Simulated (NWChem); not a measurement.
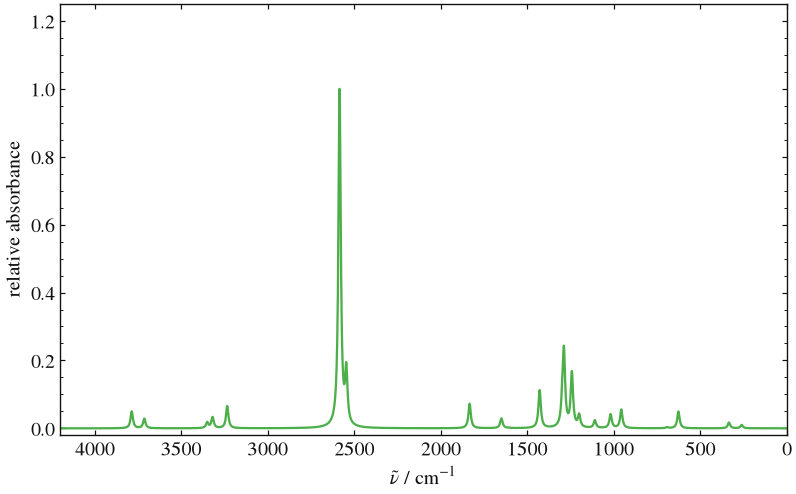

Unscaled harmonic wavenumbers and double-harmonic intensities, HF/6-31G(d) in NWChem, at a geometry relaxed at this level, isolated molecule. Modes within 2 cm⁻¹ of each other count as one line, with their intensities summed. Lorentzian lines of 16 cm⁻¹ full width. Close modes add up in the curve.

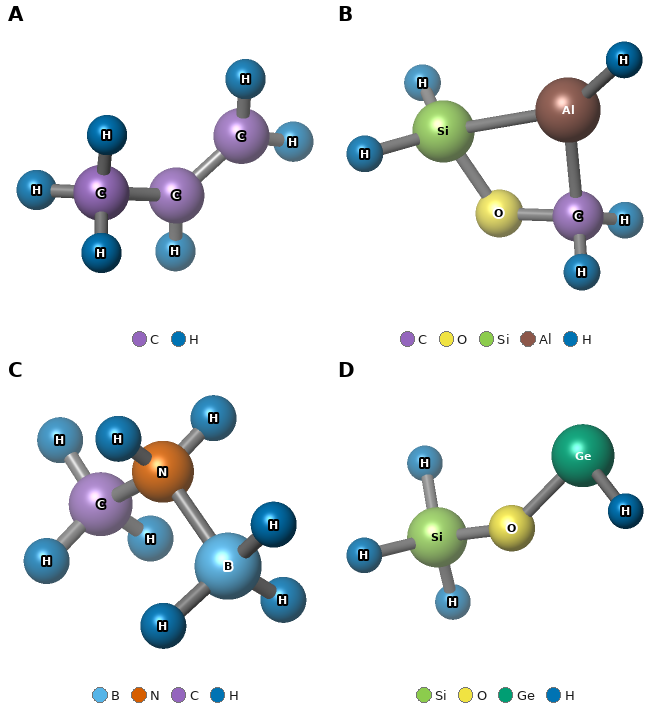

**Whose IR spectrum is this? The candidates are drawn in the second picture.**

Structure C, CH₈BN, SMILES [BH3-][NH2+]C. It has its most intense lines at 2583.6, 1286.9 and 1241.1 cm⁻¹.

Known limits of this run: double-zeta basis; Hartree-Fock puts harmonic wavenumbers well above measured bands, often by about a tenth and by far more where static correlation matters.

Timing: 4 timed runs behind this (inputs of 7 to 11 atoms) took 22 s to 3 min of wall time each, on one thread of various AMD EPYC and Intel Xeon processors. Launch command of the longest: `nwchem input.nw > input.out`. The hosts were shared with other jobs.
